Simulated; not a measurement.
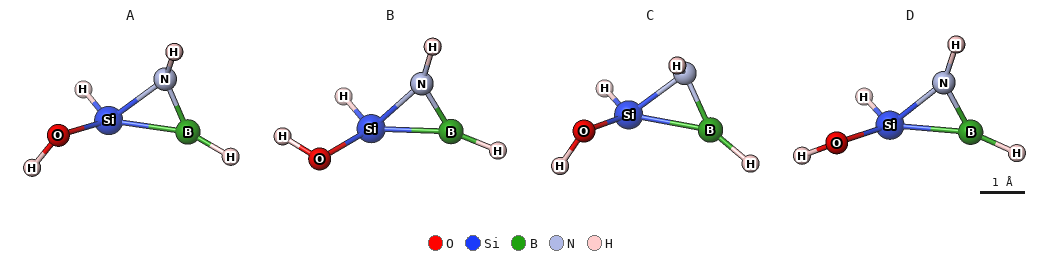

4 geometries from one relaxation of BSiNH$_{4}$O, in shuffled order. The picture is a ball-and-stick view, seen from a free direction.

The run was meant to prepare an end point of a later path (torsion) calculation, from a guessed geometry; whether the relaxed structure still is that end point isn't judged here.

These are results of RKS PBE-D4/STO-3G, not measurements. (no spin polarisation; force threshold 0.015 eV/Å; at most 40 steps)

Order the frames from highest to lowest energy.

Answer. C, A, D, B. They are steps 0, 3, 7, 16, at +1.913 eV, +0.315 eV, +0.117 eV relative to the last. Over 14 accepted moves (16 points after the start) the energy falls by 1.913 eV. The largest force component goes from 4.1 to 0.0078 eV/Å. The line search rejected the trial steps at points 12, 14 of the run, counted from 0. An H atom moves most after the best rigid fit: 0.81 Å. Largest moves by element: H 0.81 Å, O 0.68 Å, N 0.45 Å, Si 0.33 Å, B 0.04 Å. Some distances before and after: N–Si 1.705 → 1.799 Å, B–Si 1.982 → 1.895 Å, B–N 1.439 → 1.380 Å, B–H 1.223 → 1.172 Å. Among the angles between lasting bonds that change: Si–N–H 106.3° → 152.4°, B–N–H 105.9° → 135.8°, N–B–H 152.3° → 138.6°. Among other motions, torsion angles change about O–Si by about 90°. The run took 31 s on 1 thread of Arm Neoverse V1, with other jobs on the host, peak memory 0.14 GiB.

Limits of the set-up: STO-3G is a minimal basis, so the numbers are rough.
